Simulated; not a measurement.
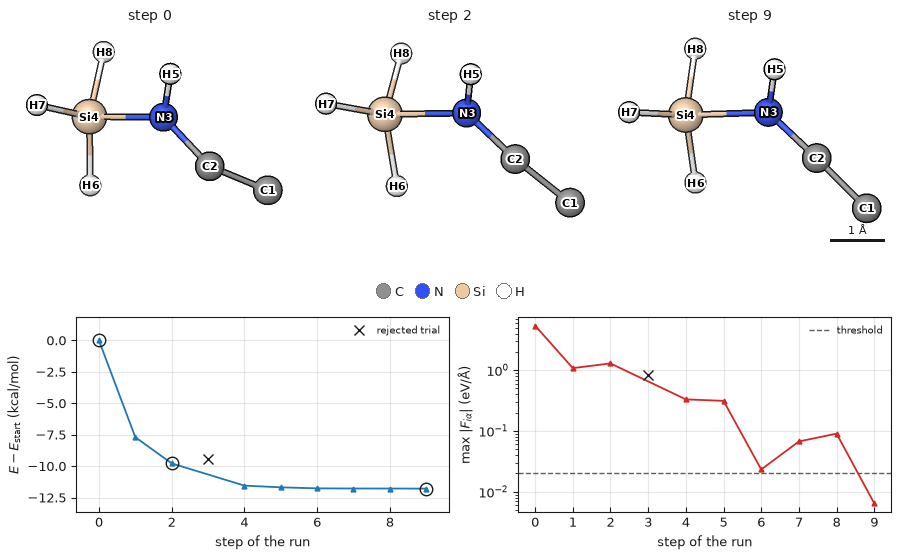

Frames of a relaxation of C₂H₄NSi (charge +1), marked on the history of the run. The picture is a ball-and-stick view, seen from a free direction.

The run prepares the start of a later molecular dynamics calculation, from a guessed geometry.

Level of theory: RKS PBE0/def2-SVP.

Input file:
```yaml
crystal:
  periodic: [false, false, false]
  atoms:
    - { symbol: C, position_ang: [2.07426, -0.72818, -1.56608] }
    - { symbol: C, position_ang: [1.38373, -0.75104, -0.53385] }
    - { symbol: "N", position_ang: [0.66299, -0.06573, 0.27234] }
    - { symbol: Si, position_ang: [-1.13441, 0.26294, 0.14459] }
    - { symbol: H, position_ang: [1.173, 0.34209, 1.06114] }
    - { symbol: H, position_ang: [-1.60343, -0.49022, -1.00677] }
    - { symbol: H, position_ang: [-1.39091, -0.29538, 1.49203] }
    - { symbol: H, position_ang: [-1.16524, 1.72552, 0.13659] }
total_charge: 1
basis:
  gaussian: { orbitals: def2-SVP }
hamiltonian:
  xc: pbe0
relax:
  f_tol: 0.02
  max_steps: 40
scf:
  lower_state_search: "off"
```

Launched with:
```bash
dft run input.yaml --threads 1 --pin off --max-ram 2048MiB --backend cpu --events-out ev --progress --plain --runs-dir out
```

Describe the path.

Answer. The largest move after the best rigid fit is that of C1, 0.40 Å. By element the largest moves are C 0.40 Å, H 0.20 Å, N 0.13 Å, Si 0.08 Å. Near-neighbour distances that change, for instance: C1–C2 1.242 → 1.336 Å, N3–Si4 1.832 → 1.915 Å, C2–N3 1.280 → 1.256 Å, Si4–H6 1.454 → 1.477 Å. Bond angles that change, for instance: C1–C2–N3 145.7° → 177.6°, N3–Si4–H7 92.2° → 100.6°, N3–Si4–H6 106.2° → 101.9°. The energy falls by 11.8 kcal/mol in 8 accepted moves (9 points after the start). Largest force component: 5.4 eV/Å at the start, 0.0064 eV/Å at the end. The line search rejected the trial step at point 3 of the run, counted from 0. From step 0 to 2: C1 moves most (0.25 Å), energy −9.77 kcal/mol. From step 2 to 9: C1 moves most (0.31 Å), energy −2.01 kcal/mol.

```
step  E − E(0), kcal/mol  largest force component, eV/Å      note
   0                0.00                         5.3873          
   1               -7.69                         1.0797          
   2               -9.77                         1.2892          
   3               -9.41                         0.8455  rejected
   4              -11.54                         0.3304          
   5              -11.68                         0.3124          
   6              -11.76                         0.0233          
   7              -11.77                         0.0672          
   8              -11.77                         0.0903          
   9              -11.78                         0.0064
```

The PBE0/def2-SVP relaxation behind this (8 atoms in its input) needed 20 s of wall time on one thread (processor not recorded). The program was a development build.
